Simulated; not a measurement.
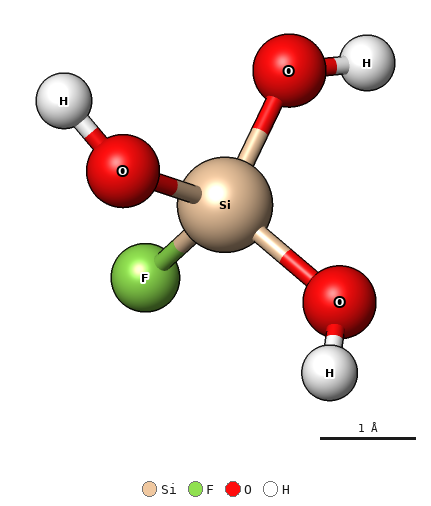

The structure as given in the input (ball-and-stick view, seen at a tilt). Bond lengths as drawn: F–Si 1.68 Å, H–O 0.97 Å and O–Si 1.68 Å.

# Molecular dynamics, with input and output: SiH₃O₃F (part 1 of 3)

SiH₃O₃F, computed with RKS B3LYP/6-31G.

It belongs to a series of runs on one base structure; here: dynamics from the start.

### Log
```
Engine: dft, aarch64-unknown-linux-gnu
Functional definition: B3LYP
  parameter a0 = 0.2
  parameter ax = 0.72
  parameter ac = 0.81
  exchange = (1 - a0 - ax)*slater_x + ax*b88_x + a0*exact_x
  correlation = (1 - ac)*vwn_rpa_c + ac*lyp_c
618 factors; integrals over basis functions are off by at most 1.4e-4 eV
mean field evaluation 1: about -16772.6314 eV, gradient 8.5e1 eV
mean field evaluation 2: about -16757.1804 eV, gradient 1.3e2 eV
mean field evaluation 4: about -16784.9445 eV, gradient 5.4e0 eV
mean field evaluation 8: about -16785.0175 eV, gradient 2.5e-2 eV
mean field -16785.01754900 eV, -616.8380176324 hartree, gradient 5.3e-5 eV, S^2 0.000000; 0 other end points of the search recorded, 0 dependent functions left out
the calculation of the forces begins
reference -16785.01776248 eV, -616.8380254775 hartree; 25, 25 occupied and 30, 30 virtual orbitals, 618 factors
md step     0: t =     0.00 fs  T =   700.0 K  F+E_penalty+E_count = -16785.01754900 eV  E_kin = 0.542892 eV  conserved = -16784.47465701 eV  (25 SCF iters)
these checks for a lower state are left out or cut short: starts, cluster_reference, orbital_swaps, neighbouring_geometries, increment
618 factors; integrals over basis functions are off by at most 1.4e-4 eV
mean field evaluation 16: about -16784.9791 eV, gradient 4.2e-3 eV
mean field -16785.00890005 eV, -616.8376997891 hartree, gradient 1.5e-5 eV, S^2 0.000000; 0 other end points of the search recorded, 0 dependent functions left out
the calculation of the forces begins
reference -16785.00911307 eV, -616.8377076176 hartree; 25, 25 occupied and 30, 30 virtual orbitals, 618 factors
md step     1: t =     0.25 fs  T =   688.8 K  F+E_penalty+E_count = -16785.00890005 eV  E_kin = 0.534170 eV  conserved = -16784.47473040 eV  (29 SCF iters)
[... from here on the SCF iterations and repeated set-up lines of each step are left out, up to the last step ...]
md step     2: t =     0.50 fs  T =   655.5 K  F+E_penalty+E_count = -16784.98299338 eV  E_kin = 0.508359 eV  conserved = -16784.47463475 eV  (28 SCF iters)
md step     3: t =     0.75 fs  T =   603.0 K  F+E_penalty+E_count = -16784.94196709 eV  E_kin = 0.467630 eV  conserved = -16784.47434027 eV  (29 SCF iters)
md step     4: t =     1.00 fs  T =   537.9 K  F+E_penalty+E_count = -16784.89101017 eV  E_kin = 0.417155 eV  conserved = -16784.47386279 eV  (29 SCF iters)
md step     5: t =     1.25 fs  T =   470.3 K  F+E_penalty+E_count = -16784.83802613 eV  E_kin = 0.364760 eV  conserved = -16784.47328246 eV  (29 SCF iters)
md step     6: t =     1.50 fs  T =   412.1 K  F+E_penalty+E_count = -16784.79233582 eV  E_kin = 0.319628 eV  conserved = -16784.47273805 eV  (31 SCF iters)
md step     7: t =     1.75 fs  T =   374.2 K  F+E_penalty+E_count = -16784.76253443 eV  E_kin = 0.290196 eV  conserved = -16784.47238683 eV  (24 SCF iters)
md step     8: t =     2.00 fs  T =   363.4 K  F+E_penalty+E_count = -16784.75411838 eV  E_kin = 0.281850 eV  conserved = -16784.47234016 eV  (23 SCF iters)
md step     9: t =     2.25 fs  T =   380.8 K  F+E_penalty+E_count = -16784.76782287 eV  E_kin = 0.295314 eV  conserved = -16784.47261126 eV  (24 SCF iters)
md step    10: t =     2.50 fs  T =   420.9 K  F+E_penalty+E_count = -16784.79942627 eV  E_kin = 0.326461 eV  conserved = -16784.47310875 eV  (24 SCF iters)
md step    11: t =     2.75 fs  T =   474.0 K  F+E_penalty+E_count = -16784.84110968 eV  E_kin = 0.367624 eV  conserved = -16784.47368092 eV  (31 SCF iters)
md step    12: t =     3.00 fs  T =   528.4 K  F+E_penalty+E_count = -16784.88373263 eV  E_kin = 0.409809 eV  conserved = -16784.47418246 eV  (31 SCF iters)
md step    13: t =     3.25 fs  T =   573.6 K  F+E_penalty+E_count = -16784.91907127 eV  E_kin = 0.444887 eV  conserved = -16784.47451937 eV  (30 SCF iters)
md step    14: t =     3.50 fs  T =   602.2 K  F+E_penalty+E_count = -16784.94131356 eV  E_kin = 0.467071 eV  conserved = -16784.47466338 eV  (29 SCF iters)
md step    15: t =     3.75 fs  T =   610.5 K  F+E_penalty+E_count = -16784.94758675 eV  E_kin = 0.473463 eV  conserved = -16784.47463600 eV  (28 SCF iters)
md step    16: t =     4.00 fs  T =   598.1 K  F+E_penalty+E_count = -16784.93771402 eV  E_kin = 0.463836 eV  conserved = -16784.47448383 eV  (30 SCF iters)
md step    17: t =     4.25 fs  T =   567.3 K  F+E_penalty+E_count = -16784.91355667 eV  E_kin = 0.439999 eV  conserved = -16784.47425752 eV  (27 SCF iters)
md step    18: t =     4.50 fs  T =   522.3 K  F+E_penalty+E_count = -16784.87825976 eV  E_kin = 0.405053 eV  conserved = -16784.47399930 eV  (29 SCF iters)
md step    19: t =     4.75 fs  T =   467.7 K  F+E_penalty+E_count = -16784.83559539 eV  E_kin = 0.362737 eV  conserved = -16784.47373946 eV  (29 SCF iters)
md step    20: t =     5.00 fs  T =   408.7 K  F+E_penalty+E_count = -16784.78947466 eV  E_kin = 0.316942 eV  conserved = -16784.47349702 eV  (30 SCF iters)
md step    21: t =     5.25 fs  T =   349.9 K  F+E_penalty+E_count = -16784.74362433 eV  E_kin = 0.271385 eV  conserved = -16784.47328285 eV  (23 SCF iters)
md step    22: t =     5.50 fs  T =   295.8 K  F+E_penalty+E_count = -16784.70138790 eV  E_kin = 0.229402 eV  conserved = -16784.47310298 eV  (22 SCF iters)
md step    23: t =     5.75 fs  T =   249.9 K  F+E_penalty+E_count = -16784.66560515 eV  E_kin = 0.193829 eV  conserved = -16784.47296111 eV  (24 SCF iters)
md step    24: t =     6.00 fs  T =   215.2 K  F+E_penalty+E_count = -16784.63853272 eV  E_kin = 0.166921 eV  conserved = -16784.47286077 eV  (23 SCF iters)
md step    25: t =     6.25 fs  T =   193.8 K  F+E_penalty+E_count = -16784.62177802 eV  E_kin = 0.150284 eV  conserved = -16784.47280447 eV  (22 SCF iters)
md step    26: t =     6.50 fs  T =   186.7 K  F+E_penalty+E_count = -16784.61624015 eV  E_kin = 0.144818 eV  conserved = -16784.47279618 eV  (23 SCF iters)
md step    27: t =     6.75 fs  T =   194.2 K  F+E_penalty+E_count = -16784.62204843 eV  E_kin = 0.150651 eV  conserved = -16784.47283939 eV  (24 SCF iters)
md step    28: t =     7.00 fs  T =   215.5 K  F+E_penalty+E_count = -16784.63851051 eV  E_kin = 0.167095 eV  conserved = -16784.47293676 eV  (23 SCF iters)
md step    29: t =     7.25 fs  T =   248.3 K  F+E_penalty+E_count = -16784.66407822 eV  E_kin = 0.192606 eV  conserved = -16784.47308937 eV  (24 SCF iters)
md step    30: t =     7.50 fs  T =   289.8 K  F+E_penalty+E_count = -16784.69634509 eV  E_kin = 0.224786 eV  conserved = -16784.47329539 eV  (31 SCF iters)
md step    31: t =     7.75 fs  T =   335.8 K  F+E_penalty+E_count = -16784.73209323 eV  E_kin = 0.260425 eV  conserved = -16784.47354889 eV  (30 SCF iters)
md step    32: t =     8.00 fs  T =   381.2 K  F+E_penalty+E_count = -16784.76741184 eV  E_kin = 0.295628 eV  conserved = -16784.47383754 eV  (29 SCF iters)
md step    33: t =     8.25 fs  T =   420.4 K  F+E_penalty+E_count = -16784.79791934 eV  E_kin = 0.326034 eV  conserved = -16784.47413990 eV  (30 SCF iters)
md step    34: t =     8.50 fs  T =   447.7 K  F+E_penalty+E_count = -16784.81912810 eV  E_kin = 0.347185 eV  conserved = -16784.47442257 eV  (30 SCF iters)
md step    35: t =     8.75 fs  T =   457.8 K  F+E_penalty+E_count = -16784.82698914 eV  E_kin = 0.355071 eV  conserved = -16784.47463859 eV  (29 SCF iters)
md step    36: t =     9.00 fs  T =   447.2 K  F+E_penalty+E_count = -16784.81862915 eV  E_kin = 0.346866 eV  conserved = -16784.47473052 eV  (30 SCF iters)
md step    37: t =     9.25 fs  T =   414.9 K  F+E_penalty+E_count = -16784.79322062 eV  E_kin = 0.321787 eV  conserved = -16784.47464163 eV  (31 SCF iters)
md step    38: t =     9.50 fs  T =   363.5 K  F+E_penalty+E_count = -16784.75280278 eV  E_kin = 0.281898 eV  conserved = -16784.47433731 eV  (27 SCF iters)
md step    39: t =     9.75 fs  T =   299.8 K  F+E_penalty+E_count = -16784.70272582 eV  E_kin = 0.232523 eV  conserved = -16784.47383335 eV  (30 SCF iters)
md step    40: t =    10.00 fs  T =   234.5 K  F+E_penalty+E_count = -16784.65131038 eV  E_kin = 0.181889 eV  conserved = -16784.47321673 eV  (31 SCF iters)
md step    41: t =    10.25 fs  T =   180.2 K  F+E_penalty+E_count = -16784.60844016 eV  E_kin = 0.139729 eV  conserved = -16784.47263975 eV  (24 SCF iters)
md step    42: t =    10.50 fs  T =   148.3 K  F+E_penalty+E_count = -16784.58321474 eV  E_kin = 0.114981 eV  conserved = -16784.47227371 eV  (24 SCF iters)
md step    43: t =    10.75 fs  T =   146.0 K  F+E_penalty+E_count = -16784.58136304 eV  E_kin = 0.113269 eV  conserved = -16784.47223710 eV  (23 SCF iters)
md step    44: t =    11.00 fs  T =   174.3 K  F+E_penalty+E_count = -16784.60347090 eV  E_kin = 0.135194 eV  conserved = -16784.47253835 eV  (23 SCF iters)
md step    45: t =    11.25 fs  T =   227.2 K  F+E_penalty+E_count = -16784.64484823 eV  E_kin = 0.176191 eV  conserved = -16784.47307238 eV  (24 SCF iters)
md step    46: t =    11.50 fs  T =   294.0 K  F+E_penalty+E_count = -16784.69708711 eV  E_kin = 0.228036 eV  conserved = -16784.47367328 eV  (31 SCF iters)
md step    47: t =    11.75 fs  T =   362.7 K  F+E_penalty+E_count = -16784.75055495 eV  E_kin = 0.281259 eV  conserved = -16784.47418655 eV  (31 SCF iters)
md step    48: t =    12.00 fs  T =   422.2 K  F+E_penalty+E_count = -16784.79676815 eV  E_kin = 0.327468 eV  conserved = -16784.47451884 eV  (29 SCF iters)
md step    49: t =    12.25 fs  T =   465.3 K  F+E_penalty+E_count = -16784.82989562 eV  E_kin = 0.360846 eV  conserved = -16784.47464760 eV  (30 SCF iters)
md step    50: t =    12.50 fs  T =   488.2 K  F+E_penalty+E_count = -16784.84720911 eV  E_kin = 0.378618 eV  conserved = -16784.47460206 eV  (30 SCF iters)
md step    51: t =    12.75 fs  T =   490.9 K  F+E_penalty+E_count = -16784.84873219 eV  E_kin = 0.380739 eV  conserved = -16784.47443497 eV  (29 SCF iters)
md step    52: t =    13.00 fs  T =   476.0 K  F+E_penalty+E_count = -16784.83649205 eV  E_kin = 0.369165 eV  conserved = -16784.47420028 eV  (30 SCF iters)
md step    53: t =    13.25 fs  T =   447.5 K  F+E_penalty+E_count = -16784.81371226 eV  E_kin = 0.347063 eV  conserved = -16784.47394147 eV  (29 SCF iters)
md step    54: t =    13.50 fs  T =   410.2 K  F+E_penalty+E_count = -16784.78413828 eV  E_kin = 0.318138 eV  conserved = -16784.47368790 eV  (30 SCF iters)
md step    55: t =    13.75 fs  T =   369.0 K  F+E_penalty+E_count = -16784.75155922 eV  E_kin = 0.286155 eV  conserved = -16784.47345681 eV  (29 SCF iters)
md step    56: t =    14.00 fs  T =   328.3 K  F+E_penalty+E_count = -16784.71950857 eV  E_kin = 0.254638 eV  conserved = -16784.47325702 eV  (30 SCF iters)
md step    57: t =    14.25 fs  T =   292.3 K  F+E_penalty+E_count = -16784.69109558 eV  E_kin = 0.226694 eV  conserved = -16784.47309249 eV  (24 SCF iters)
md step    58: t =    14.50 fs  T =   264.2 K  F+E_penalty+E_count = -16784.66891533 eV  E_kin = 0.204920 eV  conserved = -16784.47296513 eV  (27 SCF iters)
md step    59: t =    14.75 fs  T =   246.7 K  F+E_penalty+E_count = -16784.65499556 eV  E_kin = 0.191352 eV  conserved = -16784.47287667 eV  (23 SCF iters)
md step    60: t =    15.00 fs  T =   241.6 K  F+E_penalty+E_count = -16784.65075198 eV  E_kin = 0.187413 eV  conserved = -16784.47282964 eV  (24 SCF iters)
md step    61: t =    15.25 fs  T =   250.0 K  F+E_penalty+E_count = -16784.65693813 eV  E_kin = 0.193868 eV  conserved = -16784.47282745 eV  (23 SCF iters)
md step    62: t =    15.50 fs  T =   271.8 K  F+E_penalty+E_count = -16784.67358794 eV  E_kin = 0.210761 eV  conserved = -16784.47287387 eV  (22 SCF iters)
md step    63: t =    15.75 fs  T =   306.1 K  F+E_penalty+E_count = -16784.69995833 eV  E_kin = 0.237361 eV  conserved = -16784.47297221 eV  (24 SCF iters)
md step    64: t =    16.00 fs  T =   350.9 K  F+E_penalty+E_count = -16784.73448495 eV  E_kin = 0.272116 eV  conserved = -16784.47312422 eV  (23 SCF iters)
md step    65: t =    16.25 fs  T =   403.1 K  F+E_penalty+E_count = -16784.77476822 eV  E_kin = 0.312639 eV  conserved = -16784.47332845 eV  (30 SCF iters)
md step    66: t =    16.50 fs  T =   458.7 K  F+E_penalty+E_count = -16784.81761129 eV  E_kin = 0.355747 eV  conserved = -16784.47357933 eV  (29 SCF iters)
md step    67: t =    16.75 fs  T =   512.6 K  F+E_penalty+E_count = -16784.85913227 eV  E_kin = 0.397572 eV  conserved = -16784.47386464 eV  (29 SCF iters)
md step    68: t =    17.00 fs  T =   559.3 K  F+E_penalty+E_count = -16784.89498328 eV  E_kin = 0.433781 eV  conserved = -16784.47416305 eV  (29 SCF iters)
md step    69: t =    17.25 fs  T =   593.0 K  F+E_penalty+E_count = -16784.92071091 eV  E_kin = 0.459941 eV  conserved = -16784.47444180 eV  (29 SCF iters)
md step    70: t =    17.50 fs  T =   608.7 K  F+E_penalty+E_count = -16784.93229032 eV  E_kin = 0.472053 eV  conserved = -16784.47465530 eV  (30 SCF iters)
md step    71: t =    17.75 fs  T =   602.5 K  F+E_penalty+E_count = -16784.92684145 eV  E_kin = 0.467268 eV  conserved = -16784.47474814 eV  (30 SCF iters)
md step    72: t =    18.00 fs  T =   573.4 K  F+E_penalty+E_count = -16784.90346944 eV  E_kin = 0.444718 eV  conserved = -16784.47466581 eV  (29 SCF iters)
md step    73: t =    18.25 fs  T =   523.9 K  F+E_penalty+E_count = -16784.86405750 eV  E_kin = 0.406291 eV  conserved = -16784.47437480 eV  (31 SCF iters)
md step    74: t =    18.50 fs  T =   460.4 K  F+E_penalty+E_count = -16784.81370554 eV  E_kin = 0.357055 eV  conserved = -16784.47388831 eV  (31 SCF iters)
md step    75: t =    18.75 fs  T =   393.2 K  F+E_penalty+E_count = -16784.76043473 eV  E_kin = 0.304937 eV  conserved = -16784.47328690 eV  (31 SCF iters)
md step    76: t =    19.00 fs  T =   334.5 K  F+E_penalty+E_count = -16784.71388408 eV  E_kin = 0.259438 eV  conserved = -16784.47271361 eV  (31 SCF iters)
md step    77: t =    19.25 fs  T =   295.9 K  F+E_penalty+E_count = -16784.68310169 eV  E_kin = 0.229457 eV  conserved = -16784.47233252 eV  (24 SCF iters)
md step    78: t =    19.50 fs  T =   284.8 K  F+E_penalty+E_count = -16784.67406199 eV  E_kin = 0.220882 eV  conserved = -16784.47226188 eV  (27 SCF iters)
md step    79: t =    19.75 fs  T =   302.8 K  F+E_penalty+E_count = -16784.68789049 eV  E_kin = 0.234861 eV  conserved = -16784.47251856 eV  (24 SCF iters)
md step    80: t =    20.00 fs  T =   345.0 K  F+E_penalty+E_count = -16784.72059966 eV  E_kin = 0.267534 eV  conserved = -16784.47301079 eV  (24 SCF iters)
md step    81: t =    20.25 fs  T =   401.4 K  F+E_penalty+E_count = -16784.76444348 eV  E_kin = 0.311339 eV  conserved = -16784.47358421 eV  (31 SCF iters)
md step    82: t =    20.50 fs  T =   460.6 K  F+E_penalty+E_count = -16784.81023180 eV  E_kin = 0.357247 eV  conserved = -16784.47408927 eV  (30 SCF iters)
md step    83: t =    20.75 fs  T =   511.9 K  F+E_penalty+E_count = -16784.84962137 eV  E_kin = 0.397008 eV  conserved = -16784.47443056 eV  (31 SCF iters)
md step    84: t =    21.00 fs  T =   547.6 K  F+E_penalty+E_count = -16784.87664209 eV  E_kin = 0.424663 eV  conserved = -16784.47457962 eV  (31 SCF iters)
md step    85: t =    21.25 fs  T =   563.6 K  F+E_penalty+E_count = -16784.88823610 eV  E_kin = 0.437105 eV  conserved = -16784.47455941 eV  (30 SCF iters)
md step    86: t =    21.50 fs  T =   559.4 K  F+E_penalty+E_count = -16784.88401064 eV  E_kin = 0.433865 eV  conserved = -16784.47441679 eV  (30 SCF iters)
md step    87: t =    21.75 fs  T =   537.0 K  F+E_penalty+E_count = -16784.86557939 eV  E_kin = 0.416476 eV  conserved = -16784.47420248 eV  (29 SCF iters)
md step    88: t =    22.00 fs  T =   500.0 K  F+E_penalty+E_count = -16784.83581311 eV  E_kin = 0.387744 eV  conserved = -16784.47395790 eV  (30 SCF iters)
md step    89: t =    22.25 fs  T =   452.7 K  F+E_penalty+E_count = -16784.79819823 eV  E_kin = 0.351107 eV  conserved = -16784.47371200 eV  (30 SCF iters)
md step    90: t =    22.50 fs  T =   399.9 K  F+E_penalty+E_count = -16784.75637115 eV  E_kin = 0.310172 eV  conserved = -16784.47348211 eV  (30 SCF iters)
md step    91: t =    22.75 fs  T =   346.1 K  F+E_penalty+E_count = -16784.71382089 eV  E_kin = 0.268413 eV  conserved = -16784.47327751 eV  (30 SCF iters)
md step    92: t =    23.00 fs  T =   295.3 K  F+E_penalty+E_count = -16784.67371534 eV  E_kin = 0.228993 eV  conserved = -16784.47310256 eV  (25 SCF iters)
md step    93: t =    23.25 fs  T =   251.0 K  F+E_penalty+E_count = -16784.63880374 eV  E_kin = 0.194667 eV  conserved = -16784.47295986 eV  (24 SCF iters)
md step    94: t =    23.50 fs  T =   216.2 K  F+E_penalty+E_count = -16784.61135322 eV  E_kin = 0.167710 eV  conserved = -16784.47285183 eV  (24 SCF iters)
md step    95: t =    23.75 fs  T =   193.2 K  F+E_penalty+E_count = -16784.59309277 eV  E_kin = 0.149863 eV  conserved = -16784.47278108 eV  (23 SCF iters)
md step    96: t =    24.00 fs  T =   183.4 K  F+E_penalty+E_count = -16784.58515420 eV  E_kin = 0.142275 eV  conserved = -16784.47275236 eV  (24 SCF iters)
md step    97: t =    24.25 fs  T =   187.5 K  F+E_penalty+E_count = -16784.58800226 eV  E_kin = 0.145430 eV  conserved = -16784.47276921 eV  (24 SCF iters)
```

Time and hardware: the B3LYP/6-31G dynamics run behind this (8 atoms in its input) took 6.3 min (wall time) on one thread of Arm Neoverse V1, with a peak memory of 0.11 GiB. Launch command: `dft run input.yaml --threads 1 --pin off --max-ram 2048MiB --backend cpu --events-out ev --progress --plain --runs-dir out`. The host was shared with other jobs. The program was a development build.
